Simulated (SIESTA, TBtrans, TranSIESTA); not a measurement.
# Transport through 5 layers of NaF(001) between Nb(100) leads, part 3 of 3

How does 5 layers of NaF(001) between Nb(100) leads carry current as the voltage rises? The current runs along the third cell vector; the first and last atoms are layers of the leads.

SIESTA 5.4.2, TranSIESTA 5.4.2 and TBtrans 5.4.2; PBE, numerical atomic orbitals (DZP), PseudoDojo norm-conserving files converted to PSML; Green functions with half-infinite leads (the session's first sound run).

So far, conductance (G₀): step 4 (T(E) at 0 V, case first run) 3.7e-4. Also open channels of the lead: step 4 2.68.

### Step 5. The open system under bias

This step: PBE, numerical atomic orbitals (DZP), PseudoDojo norm-conserving files converted to PSML; open system by non-equilibrium Green functions (TranSIESTA 5.4.2).

The lower lead's level is set to -0.15 eV and the upper one's to +0.15 eV. The run starts from the density of the voltage before, since a large jump in bias often fails to converge.

Contents of DEV.fdf:

```
SystemLabel DEV
NumberOfAtoms 23
NumberOfSpecies 3
%block ChemicalSpeciesLabel
  1 41 Nb
  2 9 F
  3 11 Na
%endblock ChemicalSpeciesLabel
LatticeConstant 1.0 Ang
%block LatticeVectors
  3.320000 0.000000 0.000000
  0.000000 3.320000 0.000000
  0.000000 0.000000 34.120000
%endblock LatticeVectors
AtomicCoordinatesFormat Ang
%block AtomicCoordinatesAndAtomicSpecies
  0.000000 0.000000 0.830000 1
  1.660000 1.660000 2.490000 1
  0.000000 0.000000 4.150000 1
  1.660000 1.660000 5.810000 1
  0.000000 0.000000 7.470000 1
  1.660000 1.660000 9.130000 1
  1.660000 1.660000 11.630000 2
  0.000000 0.000000 11.630000 3
  0.000000 0.000000 13.930000 2
  1.660000 1.660000 13.930000 3
  1.660000 1.660000 16.230000 2
  0.000000 0.000000 16.230000 3
  0.000000 0.000000 18.530000 2
  1.660000 1.660000 18.530000 3
  1.660000 1.660000 20.830000 2
  0.000000 0.000000 20.830000 3
  1.660000 1.660000 23.330000 1
  0.000000 0.000000 24.990000 1
  1.660000 1.660000 26.650000 1
  0.000000 0.000000 28.310000 1
  1.660000 1.660000 29.970000 1
  0.000000 0.000000 31.630000 1
  1.660000 1.660000 33.290000 1
%endblock AtomicCoordinatesAndAtomicSpecies
XC.Functional GGA
XC.Authors PBE
PAO.BasisSize DZP
PAO.EnergyShift 0.01 Ry
PAO.SplitNorm 0.15
Mesh.Cutoff 300 Ry
ElectronicTemperature 300 K
Spin non-polarized
MaxSCFIterations 120
SCF.MustConverge true
SCF.DM.Tolerance 0.002
SCF.H.Tolerance 0.03 eV
TS.SCF.DM.Tolerance 0.0001
TS.SCF.H.Tolerance 3.675e-04 Ry
SCF.Mixer.Method Pulay
SCF.Mixer.Weight 0.05
SCF.Mixer.History 4
WriteMullikenPop 1
%block kgrid.MonkhorstPack
  8 0 0 0.0
  0 8 0 0.0
  0 0 2 0.0
%endblock kgrid.MonkhorstPack
%block TS.Elecs
  Left
  Right
%endblock TS.Elecs
%block TS.Elec.Left
  HS ELEC.TSHS
  DM-init bulk
  chemical-potential Left
  semi-inf-direction -A3
  electrode-position 1
  bulk true
  Eta 0.0001 eV
  Out-of-core true
  tbt.Out-of-core false
%endblock TS.Elec.Left
%block TS.Elec.Right
  HS ELEC.TSHS
  DM-init bulk
  chemical-potential Right
  semi-inf-direction +A3
  electrode-position end -1
  bulk true
  Eta 0.0001 eV
  Out-of-core true
  tbt.Out-of-core false
%endblock TS.Elec.Right
%block TS.ChemPots
  Left
  Right
%endblock TS.ChemPots
%block TS.ChemPot.Left
  mu V/2
  contour.eq
    begin
      C-Left
      T-Left
    end
%endblock TS.ChemPot.Left
%block TS.Contour.C-Left
  part circle
  from -80.0 eV + V/2 to -10 kT + V/2
  points 40
  method g-legendre
%endblock TS.Contour.C-Left
%block TS.Contour.T-Left
  part tail
  from prev to inf
  points 10
  method g-fermi
%endblock TS.Contour.T-Left
%block TS.ChemPot.Right
  mu -V/2
  contour.eq
    begin
      C-Right
      T-Right
    end
%endblock TS.ChemPot.Right
%block TS.Contour.C-Right
  part circle
  from -80.0 eV - V/2 to -10 kT - V/2
  points 40
  method g-legendre
%endblock TS.Contour.C-Right
%block TS.Contour.T-Right
  part tail
  from prev to inf
  points 10
  method g-fermi
%endblock TS.Contour.T-Right
TS.Elecs.Neglect.Principal true
TS.Contours.Eq.Pole 2.5 eV
%block TS.Contours.nEq
  neq
%endblock TS.Contours.nEq
%block TS.Contour.nEq.neq
  part line
  from -|V|/2 - 5 kT to |V|/2 + 5 kT
  delta 0.02 eV
  method mid-rule
%endblock TS.Contour.nEq.neq
Diag.ParallelOverK true
SaveElectrostaticPotential true
DM.UseSaveDM true
SolutionMethod transiesta
TS.Voltage -0.3 eV
TS.SCF.dQ.Converge false
TS.Contours.nEq.Eta 0.005 eV
```

On the command line:

```bash
> OMP_NUM_THREADS=1 mpirun -n 4 siesta DEV.fdf > main.scf-0.3.out
```

The program printed:

```text
[set-up: chosen lines alone; mixer, timer, moment and ruler lines and repeats of a warning are left out throughout]
                           *  WELCOME TO SIESTA  *
reinit: Reading from file DEV.fdf
reinit: System Label: DEV
Semicore shell(s) with  8 electrons included in the valence for Nb
Semicore shell(s) with  8 electrons included in the valence for Na
# WARNING: This information might be incomplete!
siesta: System type = bulk
initatomlists: Number of atoms, orbitals, and projectors:     23   357   339
redata: Spin configuration                          = none
redata: Mesh Cutoff                                 =   300.0000 Ry
redata: Max. number of SCF Iter                     =      120
Total number of electrons:   249.000000
siesta: k-grid: Number of k-points = 77
Electrode: Left has very few k-points in the semi-infinite direction, at least 20 is recommended.
ts: Voltage                                         =   -0.3000 Volts
ts: Electronic temperature                          =  300.000000 K
ts: Solution method                                 =    BTD
ts:           >> Electrodes <<
ts: >> Left
ts:   Semi-infinite direction for electrode         = negative wrt. E3
ts:   Chemical shift                                =   -0.150000 eV
ts:   Electronic temperature                        =  300.000000 K
ts:   Bulk H, S in electrode region                 =    T
ts: >> Right
ts:   Semi-infinite direction for electrode         = positive wrt. E3
ts:   Chemical shift                                =    0.150000 eV
ts:   Electronic temperature                        =  300.000000 K
ts:   Bulk H, S in electrode region                 =    T
ts:            >> Residual contour <<
ts:    Number of poles                              =   16
ts:    Number of poles                              =   16
ts:          >> Equilibrium contour <<
ts:         >> non-Equilibrium contour <<
 Left principal cell is perfect!
 Right principal cell is perfect!
Attempting to read DM, EDM from TSDE file... Succeeded...
                     *  WELCOME TO TRANSIESTA  *
InitMesh: MESH = 36 x 36 x 360 = 466560
InitMesh: Mesh cutoff (required, used) =   300.000   307.673 Ry
[...]
transiesta: Charge distribution, target =    249.00000
Total charge                  [Q]  :    248.98856
Device                        [D]  :    143.24796
Left                          [E1] :    50.25029
Left                 / device [C1] :     1.76788
Right                         [E2] :    50.25029
Right                / device [C2] :     1.72243
Other                         [O]  :      1.74971
Excess charge                [dQ]  : -1.14424E-02
ts-q:         D        E1        C1        E2        C2         dQ
ts-q:   143.744    50.250     0.481    50.250     1.927 -0.598E+00
[...]
iscf     Eharris(eV)        E_KS(eV)     FreeEng(eV)     dDmax    Ef(eV) dHmax(eV)
ts-scf:    1   -36938.827897   -37101.982226   -37101.982226  0.178356 -4.380823 66.805205
ts-q:   193.137    50.250     1.872    50.250  -106.876 -0.586E+02
ts-scf:    2   250513.905027    59342.126860    59342.126860157.155552 -4.380823**********
[... further lines left out ...]
ts-scf:  118   324639.895970   147968.545455   147968.545455246.421557 -4.380823**********
ts-q:   194.877    50.250   -80.081    50.250   -40.640 -0.726E+02
ts-scf:  119   -67159.310130    -9438.865074    -9438.865074 95.136911 -4.380823**********
ts-q:   245.206    50.250  -133.928    50.250   -64.331 -0.998E+02
ts-scf:  120    92162.316335    32697.147464    32697.147464121.190514 -4.380823**********
SCF_NOT_CONV: SCF did not converge in maximum number of steps (required).
[...]
Stopping Program from Node:    3
```

It took 38 min on 4 MPI ranks of Arm Neoverse V1, shared host; peak memory 1.1 GiB.

The run stopped without converging, so none of its numbers is a property of the system.

Under bias the cycle did not settle; smaller steps in voltage or gentler mixing are the usual cure. The sweep ends here.

### Step 6. Self-consistent junction, 0 V: basis = "SZP" and split = 0.3

This step: PBE, numerical atomic orbitals (SZP), PseudoDojo norm-conserving files converted to PSML; open system by non-equilibrium Green functions (TranSIESTA 5.4.2).

Changed here: basis SZP, split 0.3. A smaller basis is cheaper as a rule and a larger one more complete; the conductance shows what that is worth. The electrode was run again at this level first.

DEV.fdf, as its differences from that of step 5:

```diff
@@ -42,5 +42,5 @@
 XC.Authors PBE
-PAO.BasisSize DZP
+PAO.BasisSize SZP
 PAO.EnergyShift 0.01 Ry
-PAO.SplitNorm 0.15
+PAO.SplitNorm 0.3
 Mesh.Cutoff 300 Ry
@@ -48,3 +48,3 @@
 Spin non-polarized
-MaxSCFIterations 120
+MaxSCFIterations 200
 SCF.MustConverge true
@@ -53,6 +53,6 @@
 TS.SCF.DM.Tolerance 0.0001
-TS.SCF.H.Tolerance 3.675e-04 Ry
+TS.SCF.H.Tolerance 2.205e-04 Ry
 SCF.Mixer.Method Pulay
 SCF.Mixer.Weight 0.05
-SCF.Mixer.History 4
+SCF.Mixer.History 10
 WriteMullikenPop 1
@@ -148,3 +148,3 @@
 SolutionMethod transiesta
-TS.Voltage -0.3 eV
+TS.Voltage 0 eV
 TS.SCF.dQ.Converge false
```

On the command line:

```bash
> OMP_NUM_THREADS=1 mpirun -n 4 siesta DEV.fdf > main.v0.scf0.out
```

The program printed:

```text
[...]
initatomlists: Number of atoms, orbitals, and projectors:     23   254   339
siesta: k-grid: Number of k-points = 77
ts: Voltage                                         =    0.0000 Volts
Attempting to read DM, EDM from TSDE file... Failed...
Attempting to read DM from file... Failed...
InitMesh: MESH = 36 x 36 x 360 = 466560
[...]
iscf     Eharris(eV)        E_KS(eV)     FreeEng(eV)     dDmax    Ef(eV) dHmax(eV)
[...]
ts-scf:   19   -37185.157025   -37185.190961   -37185.190961  0.000146 -4.380014  0.005170
[...]
ts-scf:   21   -37185.193252   -37185.193040   -37185.193040  0.000032 -4.380014  0.004654
ts-q:   143.861    50.827     1.164    50.827     1.140 -0.817E-02
ts-scf:   22   -37185.191946   -37185.192486   -37185.192486  0.000063 -4.380014  0.002358
[...]
SCF Convergence by DM+H criterion
max |DM_out - DM_in|         :     0.0000630668
max |H_out - H_in|      (eV) :     0.0023583516
     Q(TS) - Q(dev)          :    -0.0081660005
SCF cycle converged after 22 iterations
Total charge                  [Q]  :    248.99183
Excess charge                [dQ]  : -8.16600E-03
siesta:         Total =  -31600.953748
siesta:         Fermi =      -4.380014
Job completed
```

Wall time 2.8 min (4 MPI ranks); peak memory 1.1 GiB.

Numbers from this step:

- orbitals: 254
- excess charge of the open region: -0.00817 e

The potential energy less E_F, planar mean oscillates, so the rows of the table below give means over windows of 2.5 Å about each position, cut where the curve ends. Its first 14 maxima inside the range that stand out by 2 % of the span (Å: eV): 1.7: -6.17, 3.3: -6.11, 5.0: -6.18, 6.6: -6.12, 8.3: -6.31, 10.6: -0.0611, 12.7: -0.641, 15.2: -0.644, 17.3: -0.616, 19.7: -0.618, 21.9: -0.0304, 24.2: -6.21, 25.9: -6.28, 27.4: -6.42. Its first 14 minima: 0.8: -23.7, 2.5: -24.1, 4.2: -24.1, 5.8: -24.0, 7.5: -24.0, 9.1: -24.4, 11.6: -13.4, 13.8: -13.4, 16.3: -13.6, 18.6: -13.9, 20.9: -13.8, 23.3: -24.4, 25.0: -24.0, 26.6: -24.1.

Electrostatic, planar mean. The potential energy less E_F, planar mean by z; means over each step:

```csv
z (Å),"potential energy less E_F, planar mean (eV)"
0.0,-16.0
2.5,-12.4
5.0,-16.0
7.5,-12.4
10.0,-8.30
12.5,-5.26
15.0,-5.65
17.5,-5.62
20.0,-5.16
22.5,-8.48
25.0,-12.4
27.5,-16.1
30.0,-12.4
32.5,-16.0
```

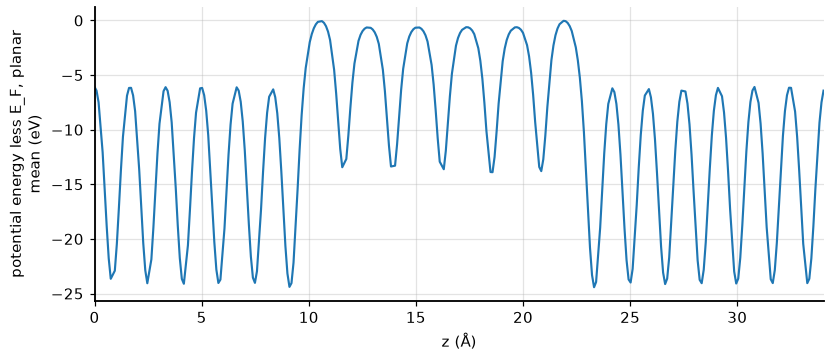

Potential energy less E_F, planar mean, plotted against z.

The open region is not held to a fixed charge; it ends 0.0082 electron under neutrality, which is small. The largest force on an atom between the electrode layers and over 3 Å from them is 1.1 eV/Å, so this geometry lies well off its minimum at this level.

### Step 7. T(E) at 0 V: basis = "SZP" and split = 0.3

This step: PBE, numerical atomic orbitals (SZP), PseudoDojo norm-conserving files converted to PSML; open system by non-equilibrium Green functions (TBtrans 5.4.2).

Contents of TBT.fdf:

```
TS.Voltage 0 eV
%block TBT.k
  16 0 0 0.0
  0 16 0 0.0
  0 0 1 0.0
%endblock TBT.k
%block TBT.Contour.line
  from -1.02 eV to 1.02 eV
  delta 0.04 eV
  method mid-rule
%endblock TBT.Contour.line
TBT.T.Bulk true
TBT.DOS.Gf true
TBT.T.Eig 0
TBT.Elecs.Eta 0.0001 eV
%include DEV.fdf
```

On the command line:

```bash
> OMP_NUM_THREADS=1 mpirun -n 4 tbtrans TBT.fdf > main.v0.tbt0.out
```

The program printed:

```text
[set-up: chosen lines alone; mixer, timer, moment and ruler lines and repeats of a warning are left out throughout]
                           *  WELCOME TO TBtrans  *
reinit: Reading from file TBT.fdf
reinit: System Label: DEV
tbt: Number of transport k-points = 130
tbt: Electronic temperature (reference)             =  300.0000 K
tbt: No applied bias
tbt:           >> Electrodes <<
tbt: >> Left
tbt:   Chemical shift                               =    0.000000 eV
tbt:   Electronic temperature                       =  300.000000 K
[...]
tbt:   Chemical shift                               =    0.000000 eV
tbt:   Electronic temperature                       =  300.000000 K
tbt:   Electrode self-energy imaginary Eta          =  0.1000E-03 eV
ts:              >> TBtrans contour <<
 Left principal cell is perfect!
 Right principal cell is perfect!
Region (15): [A]-device
  [ 5 -- 19 ]
  [ 1 -- 4 ]
  [ 20 -- 23 ]
  [ 16 -- 19 ]
Region (3): [TRI] device region
tbt: [memory] sum of electrode and sparse: 5.277 MB
tbt: Estimated file size of DEV.TBT.nc: 6.509 MB
[...]
Currents (ensure entire Fermi function window):
Left -> Right, V [V] / I [A]:  0.00000     V /  0.00000     A
Left -> Right, V [V] / P [W]:  0.00000     V /  0.00000     W
```

Run time: 38 s. Hardware: 4 MPI ranks; peak memory 0.18 GiB.

Numbers from this step:

```yaml
transmission_at_the_fermi_level: 5.37e-4
open_channels_of_the_lead: 2.744
conductance: 7.15e-4 G₀
conductance_per_area: 5.03e11 S/m²
thermopower: -134.0 μV/K
```

One spin. Table of transmission by energy, zero at the Fermi level:

```
energy (eV)  transmission
     -1.000        3.1e-6
     -0.880        6.9e-6
     -0.760        9.1e-6
     -0.640        2.0e-5
     -0.520        1.4e-5
     -0.400        2.7e-5
     -0.280        4.4e-5
     -0.160        3.3e-4
     -0.040        2.9e-4
      0.000        5.4e-4
      0.040        8.7e-4
      0.160        0.0148
      0.280        0.0163
      0.400       0.00592
      0.520        0.0316
      0.640        0.0446
      0.680        0.0464
      0.760        0.0398
      0.880        0.0442
      1.000        0.0746
```

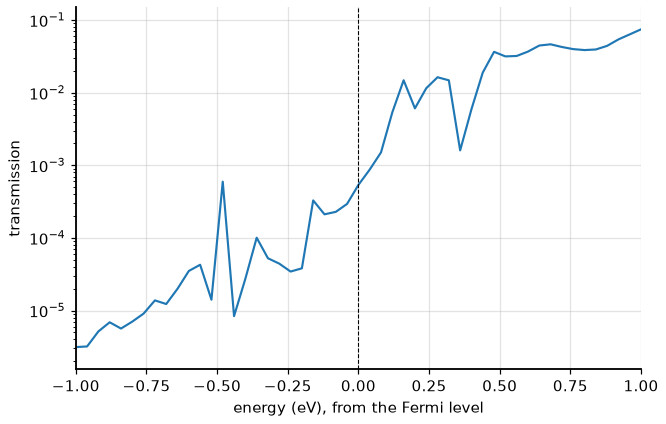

Transmission, plotted against energy.

The conductance is 7.1e-4 G0, 1.9 times that of the case first run. That is a thermal mean; T at the Fermi level itself gives 5.4e-4 G0. The thermopower is negative, since T(E) rises through the Fermi level. Per area that is a resistance of 1.99 Ω µm².

### Step 8. The I-V curve

This step: PBE, numerical atomic orbitals (SZP), PseudoDojo norm-conserving files converted to PSML; open system by non-equilibrium Green functions (SIESTA post-processed).

The currents of all voltages are gathered, beside the estimate that a fixed zero-bias T(E) would give.

The current through one cell, both spins by bias:

```csv
bias (V),self-consistent (nA),from the zero-bias transmission (nA)
0.000,0,0
-0.300,-7.01,-46.9
-0.600,-17.4,-176
```

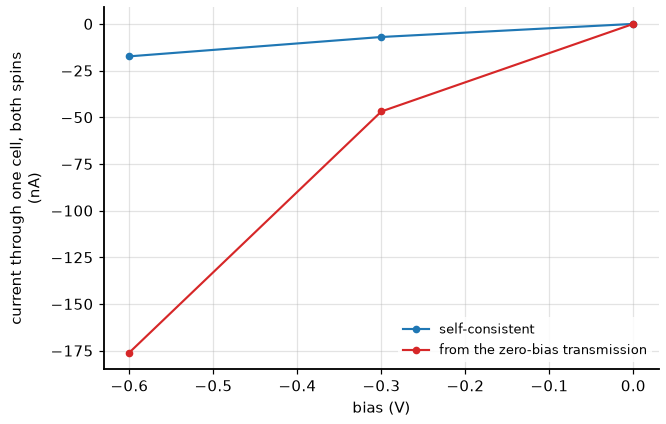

Current through one cell, both spins against bias.

### Step 9. What came out

```yaml
conductance_first_run: 3.7e-4 G₀
conductance_basis_szp_split_0p3: 7.1e-4 G₀
current_at_minus_0p6_v_basis_szp_split_0p3: -17.4 nA
```

In words: The zero-bias conductance is 3.7e-4 G0; for this first case no current-voltage curve was obtained, because fewer than two biased runs ended. In the case first run the junction passes 0.013 % of what the lead's channels allow, which is tunnelling. At -0.6 V the self-consistent current is 0.099 times what the zero-bias transmission gives. The geometry stands as built, unrelaxed; at zero bias the first case bears forces up to 1.2 eV/Å on atoms away from the electrode layers. The transverse mesh and the energy step were not refined, so the conductance is not shown to be converged. TranSIESTA warns that the electrodes have fewer than the 20 k-points along the current that it recommends. The barrier is strained to the lead's lattice, with one termination and registry; semilocal functionals give it too small a gap. Of the session's 12 records, 5 are not shown: repeated electrode runs and relaxations, cycles of the same form as earlier ones, some side tests of settings, or summaries that rest on unsound runs.

[Logs are printed without paths, hosts, clocks, repeated set-up lines and the standing remarks that a program may print on its own settings, such as how far it seeks lower states.]

[Hosts, paths, dates, database ids (printed as entryN), source tags and the programs' standing remarks are cut or masked in the printed files.]

[The hand estimate by Mott's formula is printed only where it lies within 25 % of the full integral.]
